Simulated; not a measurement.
# AlFH$_{6}$Si$_{2}$ (SMILES [F][AlH][SiH2][SiH3]): what the fields show

Input

```
crystal:
  periodic: [false, false, false]
  atoms:
    - {symbol: Al, position_ang: [-2.046898, -0.239905, -1.900745]}
    - {symbol: F, position_ang: [-2.574844, -0.664233, -3.436984]}
    - {symbol: Si, position_ang: [0.359886, 0.023363, -1.557250]}
    - {symbol: Si, position_ang: [0.843657, 0.647925, 0.649485]}
    - {symbol: H, position_ang: [-3.182854, -0.050209, -0.809799]}
    - {symbol: H, position_ang: [0.898191, 1.060967, -2.493421]}
    - {symbol: H, position_ang: [1.060982, -1.262730, -1.869675]}
    - {symbol: H, position_ang: [0.328354, -0.391807, 1.591214]}
    - {symbol: H, position_ang: [0.165597, 1.941330, 0.966970]}
    - {symbol: H, position_ang: [2.311182, 0.809801, 0.871713]}
basis:
  gaussian:
    orbitals: def2-TZVPD
hamiltonian:
  xc: {name: PBE0}
output: {forces: true, orbitals: {seedname: orbitals}}
```

Launched as:

```sh
dft run input.yaml --threads 2 --pin off --max-ram 4350MiB --events-out events.jsonl --progress --plain --runs-dir runs
```

Geometry: PBE0-D3(BJ)/pcseg-1.

Computed with an electronic-structure code, isolated molecule in a Gaussian basis; Kohn-Sham density functional theory, functional PBE0.

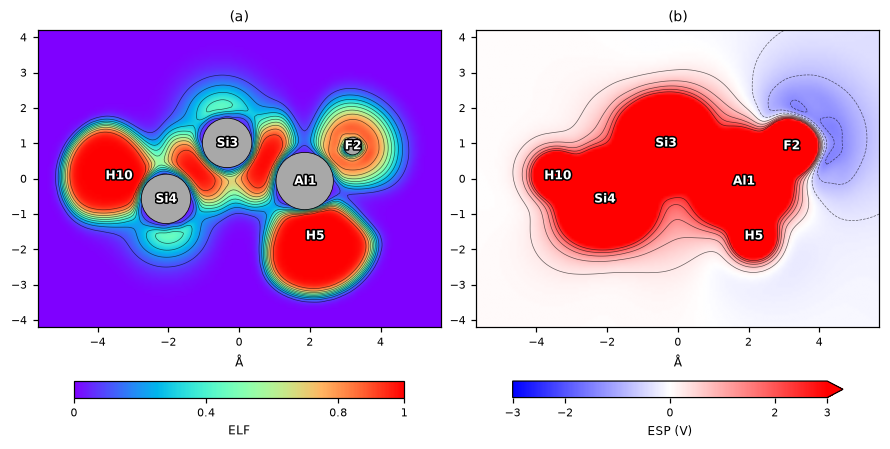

Figure 1. (a) electron localisation function; (b) molecular electrostatic potential on the plane of atoms Si3, Al1 and H5. Grey discs cover the atomic cores in the ELF map.

**What does the map show?**

The section cuts through Al, F, Si and H sites. Al–F (1.68 Å): the ELF peaks at about 0.85 in the valence shell of F, 0.6 Å from its nucleus, and is about 0.30 at the midpoint. Si–Si (2.34 Å): the ELF peaks at about 1 between the atoms: a covalent bond. Al–Si (2.45 Å): the ELF peaks at about 1 between the atoms (localised, covalent bonding). Si–H (1.49 Å): the ELF climbs to about 1 towards the hydrogen, as it does in any bond to H. Al–H (1.59 Å): the ELF climbs to about 1 towards the hydrogen. The ELF also peaks beside F2, away from the bonds: lone-pair regions. In this plane, outside the dense part of the molecule, the potential is most negative (−1.5 V) near F2.

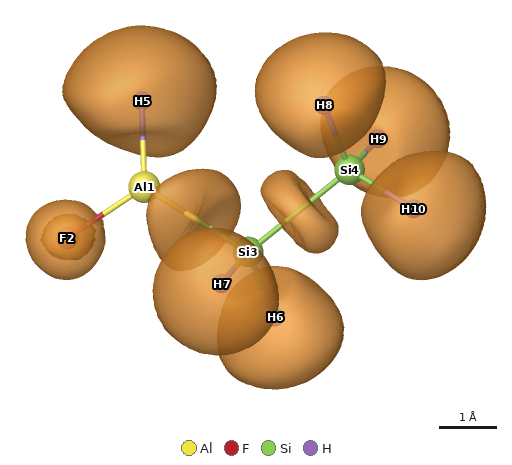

Figure 2. Isosurface of the electron localisation function at 0.8 (orange), seen at an oblique angle. Core shells and regions of very low density are left out.

**What do the ELF domains correspond to?**

At this value the surface marks out one region between bonded Al–Si atoms (shared pairs), one region between bonded Si–Si atoms (shared pairs), six regions around hydrogen nuclei and one region wrapped around F (its valence shell).

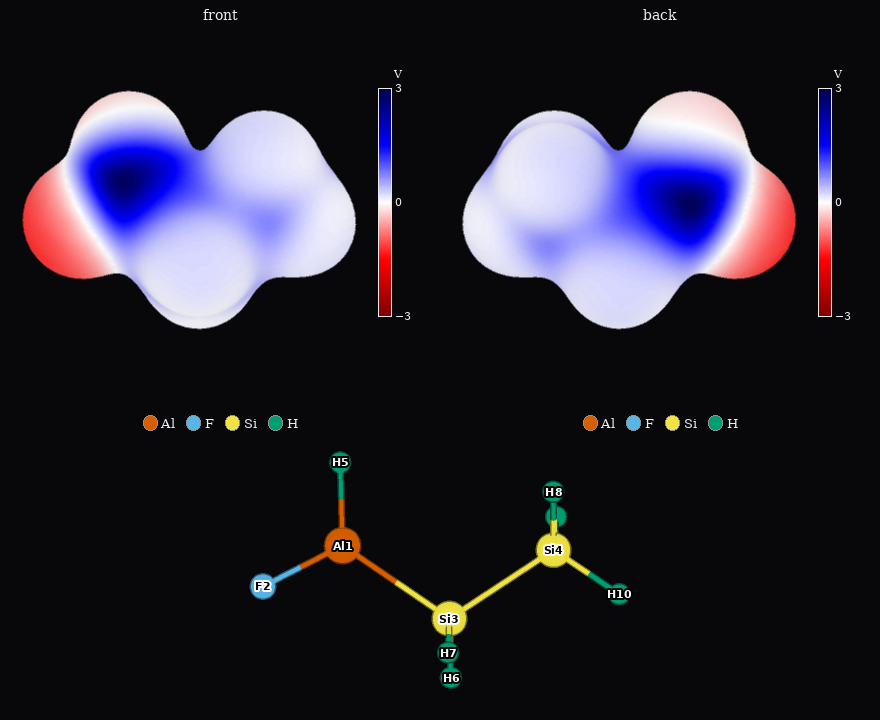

Figure 3. The molecular electrostatic potential painted on the density surface at 0.001 e/bohr³, seen from the front and from behind; the colour scale runs from red (negative) to blue (positive). The bare structure is drawn below in the same view.

**Where is the surface potential most negative and most positive?**

The most negative region (about −1.2 V, or −28 kcal/mol for a unit charge) lies over F2, the most positive (about +2.7 V, or +62 kcal/mol for a unit charge) over Al1.

Timing: the run behind this (10 atoms in its input) took 6.6 s on 2 threads of Arm Neoverse V2. The host was shared, so the time is rough. The program was a development build.
